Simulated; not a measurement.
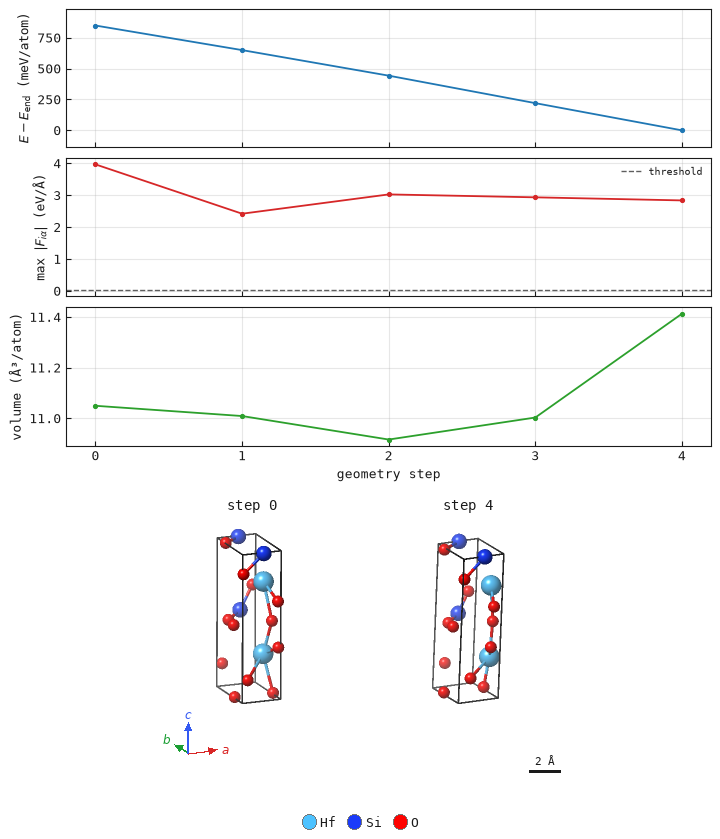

First and last geometry of a relaxation of crystalline HfSiO₄ (a generated structure, set up in P1) (coarse preliminary run), with the history of the run. A ball-and-stick model of the cell of the calculation, seen slightly off an axis.

Level of theory: DFT PBE, scalar-relativistic, plane waves, PAW.

The input:
```yaml
crystal:
  lattice:
    - [-0.0222190032, -0.0210788296, -2.6929479305]
    - [0.0200583784, -4.8924014134, -0.0392388446]
    - [-10.0657782901, 0.0401167568, -0.0827226208]
  atoms:
    - { symbol: Hf, position: [-0.1368102075, 0.4774186963, 0.7420580715] }
    - { symbol: Hf, position: [-0.1623169586, 0.4504826366, 0.259123755] }
    - { symbol: Si, position: [0.5483211033, 0.996740842, 0.9946648868] }
    - { symbol: Si, position: [0.5479327463, 0.9217885558, 0.5095705435] }
    - { symbol: O, position: [0.0335485883, 1.0187788484, 0.8667394066] }
    - { symbol: O, position: [-0.0348710779, 1.0466013669, 0.3434231577] }
    - { symbol: O, position: [-0.077445448, 0.9994670921, 0.6605657429] }
    - { symbol: O, position: [0.1373966546, 1.0006052875, 0.1514710023] }
    - { symbol: O, position: [0.0564356541, 0.7518499966, 0.9936759305] }
    - { symbol: O, position: [0.0844660427, 0.6807879816, 0.4832232674] }
    - { symbol: O, position: [0.0102052762, 0.3155189836, 1.0061583105] }
    - { symbol: O, position: [-0.0068623735, 0.3399597127, 0.4893259254] }
basis:
  ecutwfc: 420
kpoints:
  mp_grid: { grid: [8, 4, 2] }
hamiltonian:
  xc: pbe
scf:
  occupations: { method: gaussian, width: 0.2 }
  lower_state_search: "off"
output:
  forces: true
  stress: true
  eigenvalues: true
relax:
  adjacent_minimum: "off"
  f_tol: 0.025
  max_steps: 60
  cell: { stress_tol: 0.25 }
```

Launched with:
```bash
dft run input.yaml --threads 1 --pin off --max-ram 2560MiB --backend cpu --events-out ev --progress --plain --runs-dir out
```

What do the curves and the structures tell?

The run was cut off at its time limit before the relaxation converged, so the last structure is only a point on the way. Over 4 geometry steps the energy falls by 849 meV per atom. Largest force component: 4 eV/Å at the start, 2.8 eV/Å at the end. Pressure: −0.47 GPa at the start and 10.63 GPa at the end. The atom that moves furthest relative to the cell is Hf2 (0.65 Å roughly along [1 −1 0]). Largest moves by element: Hf 0.65 Å, O 0.60 Å, Si 0.25 Å. The volume changes by +3.3 %, with a 2.693 → 2.800 Å (+4.0 %), b 4.893 → 5.002 Å (+2.2 %), c 10.066 → 9.826 Å (−2.4 %), α 90.5° → 93.6°, β 89.1° → 86.2°, γ 89.1° → 88.6°. Among the contacts that change: Hf1–O7 2.695 → 3.498 Å, Hf1–O5 2.618 → 1.871 Å, Hf2–O8 3.026 → 3.746 Å, Hf1–O5 (another image) 2.967 → 3.667 Å. Among the angles between lasting bonds that change: Hf1–O12–Hf2 147.3° → 171.9°, O8–Si3–O11 107.9° → 85.3°, O5–Si3–O8 98.1° → 118.1°. The space group stays P1 (No. 1). The run took 5 min on 1 thread of Intel(R) Xeon(R) Platinum 8259CL CPU @ 2.50GHz (Skylake/Cascade Lake), on a shared host, peak memory 0.58 GiB.

| step | E − E(0), meV/atom | largest force component, eV/Å | pressure, GPa | volume, Å³/atom |
| --- | --- | --- | --- | --- |
| 0 | 0.00 | 3.9687 | -0.47 | 11.050 |
| 1 | -199.17 | 2.4224 | -0.87 | 11.009 |
| 2 | -406.21 | 3.0276 | 3.94 | 10.916 |
| 3 | -628.89 | 2.9360 | 11.90 | 11.003 |
| 4 | -849.36 | 2.8393 | 10.63 | 11.413 |
